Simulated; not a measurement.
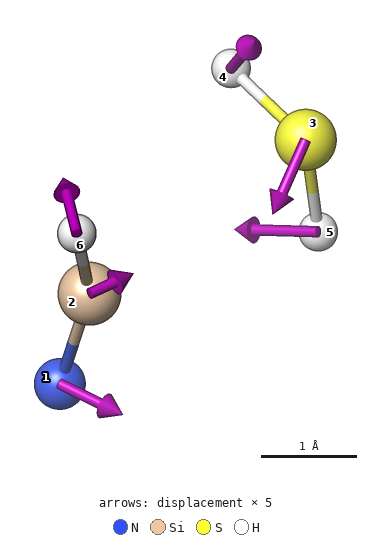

This is a relaxation of SiNH$_{3}$S. The starting structure is drawn; purple arrows show the displacements, magnified 5 times. The two geometries are superimposed by the best rigid fit.

A ball-and-stick model, seen from a free direction.

Method: RKS PBE0-D4/def2-TZVP. Settings: force threshold 0.005 eV/Å; at most 200 steps.

Describe the change and its energy.

Over 17 accepted moves (18 points after the start) the energy falls by 0.071 eV. The largest force component goes from 1.4 to 0.004 eV/Å. The line search rejected the trial step at point 2 of the run, counted from 0. The atom that moves furthest after the best rigid fit is H5 (0.21 Å). Largest moves by element: H 0.21 Å, S 0.17 Å, N 0.17 Å, Si 0.11 Å. Some distances before and after: Si2–S3 2.870 → 2.612 Å, N1–Si2 1.592 → 1.565 Å, Si2–H6 1.509 → 1.487 Å, S3–H4 1.364 → 1.344 Å. Bond angles that change, for instance: N1–Si2–H6 159.4° → 155.4°.

Limits of the set-up: the start holds two separate molecules, 2.9 Å apart at their closest, whose relative position is a soft coordinate.

Time and hardware: the PBE0-D4/def2-TZVP run behind this (6 atoms in its input) took 33 s of wall time on 2 threads of Arm Neoverse V2. The command was `dft run in.yaml --threads 2 --pin off --events-out ev --progress --plain --max-ram 4352MiB`. The host was shared with other jobs. The program was a development build.
